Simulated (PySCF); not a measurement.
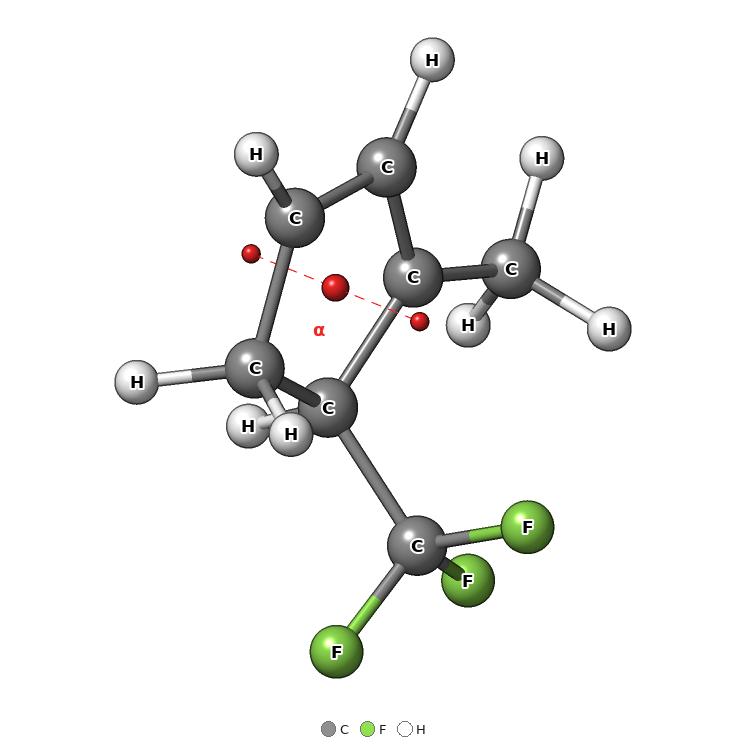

The small points mark where nucleus-independent chemical shifts (NICS) were computed: at the centre of each lettered ring and 1 Å above and below it. Charge +1, singlet. The computed structure is the end point of a PBE0-D3(BJ)/def2-SVP optimisation. No frequency run is at hand to confirm it as a minimum. Properties computed with GIAO PBE0/pcSseg-1 NMR shielding, non-relativistic, IEF-PCM dichloromethane (PySCF 2.14.0).

Give NICS(0), NICS(1) and the out-of-plane component NICS(1)zz for each ring (means of the two sides).

```tsv
ring	members	NICS(0)	NICS(1)	NICS(1)zz
α	C5	1.4	−5.4	−8.0
```

Values in ppm.

Cost: the PBE0/pcSseg-1 NMR shielding run behind this (18 atoms in its input) took 53 s on one thread (processor not recorded).
